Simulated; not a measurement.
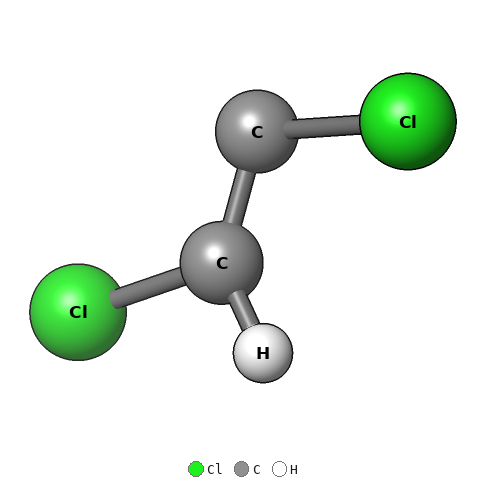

Charge −1, singlet. The computed structure is the end point of a PBE-D4/def2-SVPD optimisation. No frequency run is at hand to confirm it as a minimum.

> Which formula does it have?

C2HCl2(-), 5 atoms: 2 carbon, 1 hydrogen and 2 chlorine.

> How many bonds of each kind are drawn?

2 C–Cl, 1 C–C, 1 C–H. Sticks follow a distance rule.

Timing: the calculation behind this (5 atoms in its input) took 14 s (wall time) on 2 threads of Arm Neoverse V2. The host was shared, and the program was a development build.
